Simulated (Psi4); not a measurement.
# C2H3F2 (SMILES [CH2]C(F)F) at U-wB97X/def2-SVPD

Aim: the energy change on altering one bond length of C2H3F2 at U-wB97X/def2-SVPD, from 2 runs. The job is set up through a QCSchema input.

Program for the calculation: Psi4 1.11.

2 further runs of the same task are left out: 2 set aside as unsound or not needed.

### Step 1. The structure to begin with

C2H3F2 has 7 atoms, charge 0, and is taken as a doublet. SMILES: `[CH2]C(F)F`. The shape is that of a PBE0-D4/def2-TZVP optimisation. This is one conformer, not always the lowest.

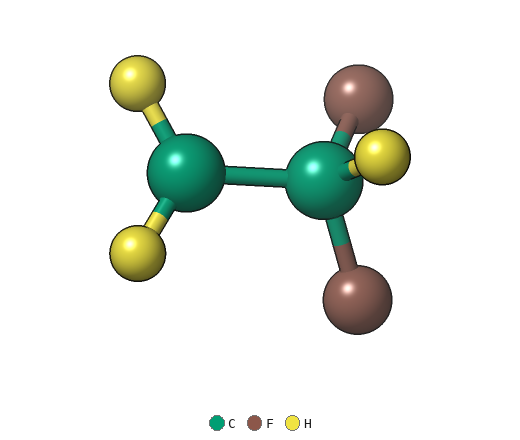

Viewed from a chosen angle; carbon teal, fluorine brown, hydrogen yellow.

### Step 2. Energy and forces at U-wB97X/def2-SVPD

job.json reads:

```json
{
  "schema_name": "qcschema_input",
  "schema_version": 1,
  "molecule": {
    "schema_name": "qcschema_molecule",
    "schema_version": 2,
    "symbols": ["C", "C", "F", "F", "H", "H", "H"],
    "geometry": [-0.88439183, 1.40425548, -0.04743213, 0.65913647, -0.91292669, -0.0179524, 0.94467409, -1.78465735, 2.38634615, -0.46449468, -2.77109439, -1.39631863, -1.9981964, 1.84815215, -1.70018659, -0.71053702, 2.74331542, 1.4841909, 2.56946061, -0.65554599, -0.79538573],
    "molecular_charge": 0,
    "molecular_multiplicity": 2,
    "fix_symmetry": "c1",
    "fix_com": true,
    "fix_orientation": true
  },
  "driver": "gradient",
  "model": {
    "method": "wb97x",
    "basis": "def2-SVPD"
  },
  "keywords": {
    "reference": "uks",
    "puream": true,
    "e_convergence": 1e-09,
    "d_convergence": 1e-08,
    "scf_type": "pk",
    "dft_radial_points": 99,
    "dft_spherical_points": 590,
    "maxiter": 200,
    "scf_properties": ["MAYER_INDICES", "DIPOLE", "WIBERG_LOWDIN_INDICES"]
  }
}
```

Command:

```sh
$ psi4 --qcschema job.json -n 1 --memory 1600MB
```

stdout:

```text
[...]
  Running in c1 symmetry.
[...]
  Nuclear repulsion =  124.039882199504092
[...]
  Multiplicity = 2
[...]
  Nalpha       = 17
  Nbeta        = 16
[...]
    Number of basis functions: 110
[...]
   @UKS iter   1:  -277.28979886428118   -4.75674e-01   4.04531e-03 ADIIS/DIIS
[...]
   @UKS iter  13:  -277.37717791555730   -1.67688e-11   7.95069e-09 DIIS
[...]
   @S^2 Observed:                7.541783836E-01
[...]
    Orbital Energies [Eh]
    ---------------------
    Alpha Occupied:
       1A    -24.770451     2A    -24.770169     3A    -10.447499
       4A    -10.309742     5A     -1.372301     6A     -1.309983
       7A     -0.908914     8A     -0.773635     9A     -0.680895
      10A     -0.674930    11A     -0.637218    12A     -0.573159
      13A     -0.537568    14A     -0.536713    15A     -0.516249
      16A     -0.468307    17A     -0.361044
    Alpha Virtual:
      18A      0.100949    19A      0.126257    20A      0.157847
      21A      0.167889    22A      0.178062    23A      0.202226
      24A      0.214947    25A      0.217368    26A      0.257589
[...]
  @UKS Final Energy:  -277.37717791555730
   => Energetics <=
    Nuclear Repulsion Energy =            124.0398821995040919
    One-Electron Energy =                -628.3842670175791909
    Two-Electron Energy =                 250.3215896128563145
    DFT Exchange-Correlation Energy =     -23.3543827103384842
    Empirical Dispersion Energy =           0.0000000000000000
    VV10 Nonlocal Energy =                  0.0000000000000000
    Total Energy =                       -277.3771779155572972
[...]
 Multipole Moments:
 ------------------------------------------------------------------------------------
     Multipole            Electronic (a.u.)      Nuclear  (a.u.)        Total (a.u.)
 ------------------------------------------------------------------------------------
 L = 1.  Multiply by 2.5417464519 to convert [e a0] to [Debye]
 Dipole X            :         -2.6608771            2.8308097            0.1699326
 Dipole Y            :         34.9751058          -34.1178713            0.8572344
 Dipole Z            :         -7.7959474            7.5065591           -0.2893883
 Magnitude           :                                                    0.9205833
[...]
  -Total Gradient:
     Atom            X                  Y                   Z
    ------   -----------------  -----------------  -----------------
       1       -0.000291746018     0.000785963970    -0.000038433398
       2        0.000073475066    -0.000830140621     0.000250142349
       3       -0.000540946955     0.001645519650    -0.004130510142
       4        0.001873483612     0.003301180910     0.002303605356
       5        0.003582770707    -0.000969036431     0.005127031875
       6       -0.000522945981    -0.003844229332    -0.005056983923
       7       -0.004170593449    -0.000085076103     0.001542039553
[...]
```

The result, in JSON:

```text
{
 "driver": "gradient",
 "model": {
  "method": "wb97x",
  "basis": "def2-SVPD"
 },
 "success": true,
 "return_result": [-0.0002917460184118214, 0.0007859639700484502, -3.843339793605763e-05, 7.34750660922219e-05, -0.0008301406205126344, 0.00025014234904104093, -0.0005409469551007663, 0.001645519649554797, -0.00413051014206034, 0.001873483612496396, 0.0033011809101997636, 0.002303605356369448, 0.0035827707073860515, -0.0009690364312513536, 0.005127031875405225, -0.0005229459814680322, -0.0038442293323860954, -0.005056983922590602, -0.004170593448665466, -8.507610257322412e-05, 0.0015420395528053937],
 "properties": {
  "calcinfo_nbasis": 110,
  "calcinfo_nmo": 110,
  "calcinfo_nalpha": 17,
  "calcinfo_nbeta": 16,
  "calcinfo_natom": 7,
  "nuclear_repulsion_energy": 124.03988219950409,
  "return_energy": -277.3771779155573,
  "return_gradient": [-0.0002917460184118214, 0.0007859639700484502, -3.843339793605763e-05, 7.34750660922219e-05, -0.0008301406205126344, 0.00025014234904104093, -0.0005409469551007663, 0.001645519649554797, -0.00413051014206034, 0.001873483612496396, 0.0033011809101997636, 0.002303605356369448, 0.0035827707073860515, -0.0009690364312513536, 0.005127031875405225, -0.0005229459814680322, -0.0038442293323860954, -0.005056983922590602, -0.004170593448665466, -8.507610257322412e-05, 0.0015420395528053937],
  "scf_one_electron_energy": -628.3842670175792,
  "scf_two_electron_energy": 250.32158961285631,
  "scf_xc_energy": -23.354382710338484,
  "scf_dipole_moment": [0.16993260674666644, 0.8572344446380669, -0.289388293197959],
  "scf_total_energy": -277.3771779155573,
  "scf_total_gradient": [-0.0002917460184118214, 0.0007859639700484502, -3.843339793605763e-05, 7.34750660922219e-05, -0.0008301406205126344, 0.00025014234904104093, -0.0005409469551007663, 0.001645519649554797, -0.00413051014206034, 0.001873483612496396, 0.0033011809101997636, 0.002303605356369448, 0.0035827707073860515, -0.0009690364312513536, 0.005127031875405225, -0.0005229459814680322, -0.0038442293323860954, -0.005056983922590602, -0.004170593448665466, -8.507610257322412e-05, 0.0015420395528053937],
  "scf_iterations": 13
 }
}
```

Wall time 36 s (1 thread of Intel Xeon 6975P-C (Granite Rapids), shared host); peak memory 0.68 GiB.

### Step 3. The distorted shape at the same level

input.json reads:

```json
{
  "schema_name": "qcschema_input",
  "schema_version": 1,
  "molecule": {
    "schema_name": "qcschema_molecule",
    "schema_version": 2,
    "symbols": ["C", "C", "F", "F", "H", "H", "H"],
    "geometry": [-0.32255357, 2.33337713, 0.64177934, 1.22097473, 0.01619495, 0.67125907, 1.50651234, -0.85553571, 3.07555761, -0.46449468, -2.77109439, -1.39631863, -1.43635815, 2.77727379, -1.01097513, -0.14869877, 3.67243706, 2.17340236, 3.13129887, 0.27357565, -0.10617426],
    "molecular_charge": 0,
    "molecular_multiplicity": 2,
    "fix_symmetry": "c1"
  },
  "driver": "gradient",
  "model": {
    "method": "wb97x",
    "basis": "def2-SVPD"
  },
  "keywords": {
    "reference": "uks",
    "puream": true,
    "e_convergence": 1e-09,
    "d_convergence": 1e-08,
    "scf_type": "pk",
    "dft_radial_points": 99,
    "dft_spherical_points": 590,
    "maxiter": 200,
    "scf_properties": ["MULLIKEN_CHARGES", "LOWDIN_CHARGES", "DIPOLE"]
  }
}
```

Command:

```sh
$ psi4 --qcschema input.json -n 1 --memory 1600MB
```

stdout, shortened:

```text
[...]
  Running in c1 symmetry.
[...]
  Nuclear repulsion =  109.515049532307160
[...]
  Multiplicity = 2
[...]
  Nalpha       = 17
  Nbeta        = 16
[...]
    Number of basis functions: 110
[...]
   @UKS iter   1:  -277.12829989112504   -8.80027e-01   5.27876e-03 ADIIS/DIIS
[...]
   @UKS iter  19:  -277.28096011416812   -1.90994e-11   6.41310e-09 DIIS
[...]
   @S^2 Observed:                7.855533227E-01
[...]
  @UKS Final Energy:  -277.28096011416812
   => Energetics <=
    Nuclear Repulsion Energy =            109.5150495323071596
    One-Electron Energy =                -599.6027606656098214
    Two-Electron Energy =                 236.0068713257788602
    DFT Exchange-Correlation Energy =     -23.2001203066443225
    Empirical Dispersion Energy =           0.0000000000000000
    VV10 Nonlocal Energy =                  0.0000000000000000
    Total Energy =                       -277.2809601141681242
[...]
 Multipole Moments:
[...]
  Mulliken Charges: (a.u.)
   Center  Symbol    Alpha    Beta     Spin     Total
       1     C     3.37601  2.35893  1.01708  0.26506
       2     C     2.49847  2.61965 -0.12118  0.88189
       3     F     4.67821  4.67864 -0.00043 -0.35685
       4     F     4.84237  4.63644  0.20592 -0.47881
       5     H     0.55515  0.60683 -0.05167 -0.16198
       6     H     0.53761  0.59246 -0.05485 -0.13007
       7     H     0.51219  0.50705  0.00514 -0.01924
   Total alpha = 17.00000, Total beta = 16.00000, Total charge =  0.00000
  Lowdin Charges: (a.u.)
[...]
  -Total Gradient:
     Atom            X                  Y                   Z
    ------   -----------------  -----------------  -----------------
       1       -0.003794750436     0.032714047232     0.016939900438
       2        0.021086071659     0.006468345685    -0.023843786898
       3        0.007307945036     0.000088733426     0.032390030390
       4       -0.033760162092    -0.057778469978    -0.040756885051
       5        0.001252435032    -0.003015202557     0.006779076817
       6        0.002547533393     0.000883790221    -0.010712706248
       7        0.005338181886     0.020623934941     0.019175087527
[...]
```

The result, in JSON:

```text
{
 "driver": "gradient",
 "model": {
  "method": "wb97x",
  "basis": "def2-SVPD"
 },
 "success": true,
 "return_result": [-0.003794750436460319, 0.03271404723160085, 0.01693990043815229, 0.021086071658858077, 0.006468345685183341, -0.02384378689830681, 0.007307945036440711, 8.873342595072664e-05, 0.03239003039010241, -0.0337601620917326, -0.05777846997752597, -0.040756885050746816, 0.0012524350315412103, -0.0030152025573582236, 0.006779076817241991, 0.0025475333926549097, 0.0008837902208717052, -0.010712706248042131, 0.005338181886144072, 0.02062393494075065, 0.019175087527047482],
 "properties": {
  "calcinfo_nbasis": 110,
  "calcinfo_nmo": 110,
  "calcinfo_nalpha": 17,
  "calcinfo_nbeta": 16,
  "calcinfo_natom": 7,
  "nuclear_repulsion_energy": 109.51504953230716,
  "return_energy": -277.2809601141681,
  "return_gradient": [-0.003794750436460319, 0.03271404723160085, 0.01693990043815229, 0.021086071658858077, 0.006468345685183341, -0.02384378689830681, 0.007307945036440711, 8.873342595072664e-05, 0.03239003039010241, -0.0337601620917326, -0.05777846997752597, -0.040756885050746816, 0.0012524350315412103, -0.0030152025573582236, 0.006779076817241991, 0.0025475333926549097, 0.0008837902208717052, -0.010712706248042131, 0.005338181886144072, 0.02062393494075065, 0.019175087527047482],
  "scf_one_electron_energy": -599.6027606656098,
  "scf_two_electron_energy": 236.00687132577886,
  "scf_xc_energy": -23.200120306644322,
  "scf_dipole_moment": [0.5686863640466605, 1.8649871575935588, 0.4397810140226156],
  "scf_total_energy": -277.2809601141681,
  "scf_total_gradient": [-0.003794750436460319, 0.03271404723160085, 0.01693990043815229, 0.021086071658858077, 0.006468345685183341, -0.02384378689830681, 0.007307945036440711, 8.873342595072664e-05, 0.03239003039010241, -0.0337601620917326, -0.05777846997752597, -0.040756885050746816, 0.0012524350315412103, -0.0030152025573582236, 0.006779076817241991, 0.0025475333926549097, 0.0008837902208717052, -0.010712706248042131, 0.005338181886144072, 0.02062393494075065, 0.019175087527047482],
  "scf_iterations": 19
 }
}
```

It took 46 s on 1 thread of Intel Xeon 6975P-C (Granite Rapids), shared host; peak memory 0.68 GiB.

### Step 4. Summary of results

At U-wB97X/def2-SVPD:

| quantity | value |
| --- | --- |
| first shape: total energy | -277.37718 Eh |
| first shape: dipole moment | 2.34 D |
| first shape: HOMO energy (highest over α and β) | -9.82 eV |
| first shape: LUMO energy (lowest over α and β) | -0.44 eV |
| first shape: ⟨S²⟩ | 0.754 |
| first shape: largest force on an atom | 0.328 eV/Å |
| distorted shape: total energy | -277.28096 Eh |
| distorted shape: dipole moment | 5.08 D |
| distorted shape: HOMO energy (highest over α and β) | -10.69 eV |
| distorted shape: LUMO energy (lowest over α and β) | -1.97 eV |
| distorted shape: ⟨S²⟩ | 0.786 |
| distorted shape: largest force on an atom | 4.029 eV/Å |
| energy change with the C2–F4 bond stretched from 1.361 to 2.042 Å | 2.618 eV |

**Reading.** With the C2–F4 bond stretched from 1.361 to 2.042 Å the energy rises by 2.62 eV (60 kcal/mol). The first shape isn't relaxed at this level, so the change isn't measured from a minimum. The largest force (first shape) is 0.33 eV/Å: the shape isn't a stationary point for this species at this level.
